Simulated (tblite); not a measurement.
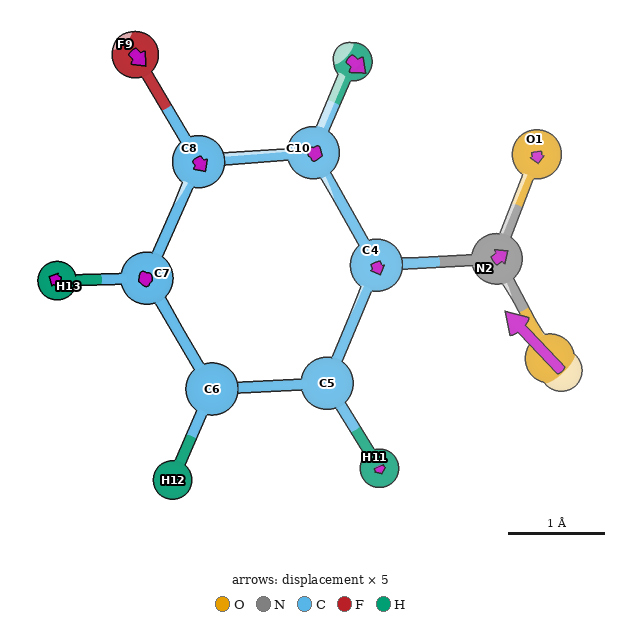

This is a relaxation of C$_{6}$H$_{4}$FNO$_{2}$. The starting structure is drawn faded, the final one solid; purple arrows show the displacements, magnified 5 times. The two geometries are superimposed by the best rigid fit.

Style: ball-and-stick. Shown from a free direction.

Computed with GFN2-xTB geometry optimisation, gas phase in tblite. 

What did the optimiser do to the structure, and how much energy did it gain?

Answer. The atom that moves furthest after the best rigid fit is an O atom (0.18 Å). Largest moves by element: O 0.18 Å, H 0.05 Å, F 0.05 Å, N 0.04 Å, C 0.04 Å. Some distances before and after: N–O 1.385 → 1.211 Å, N–O 1.265 → 1.210 Å, C–N 1.422 → 1.448 Å, C–H 1.096 → 1.079 Å. Among the angles between lasting bonds that change: O–N–C 123.0° → 117.4°, C–C–C 123.0° → 119.2°, O–N–O 121.2° → 125.1°. After 22 geometry steps the energy has fallen by 90.2 kJ/mol.
